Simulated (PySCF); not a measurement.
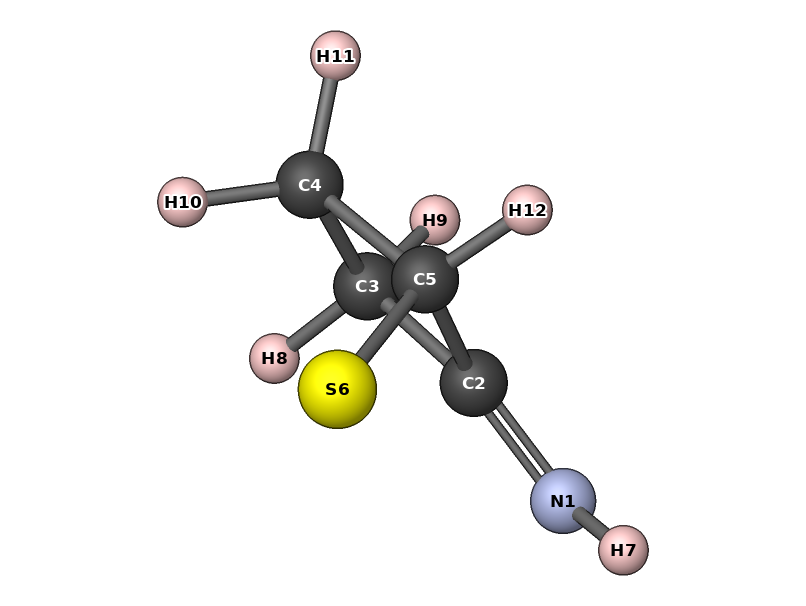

The questions are on Mulliken spin populations. State: neutral, doublet. The geometry was computed by an optimisation with GFN2-xTB. No frequency run is at hand to confirm it as a minimum. Level of theory: UKS B3LYP, pcH-1 on C H N S, non-relativistic (PySCF 2.14.0).

List the Mulliken spin populations.

```csv
atom,value (e)
N1,0.03
C2,0.03
C3,0.01
C4,0.00
C5,−0.03
S6,0.91
H7,0.01
H8,0.00
H9,0.00
H10,0.00
H11,0.00
H12,0.03
```

The run warned: orbitally degenerate or nearly so: second-order g, spin-orbit hyperfine and D do not apply.

Mulliken values depend strongly on the basis set.

Run time: the PySCF run behind this (12 atoms in its input) took 45 s of wall time on one thread of Arm Neoverse V1, with a peak memory of 0.86 GiB. The host was shared with other jobs.
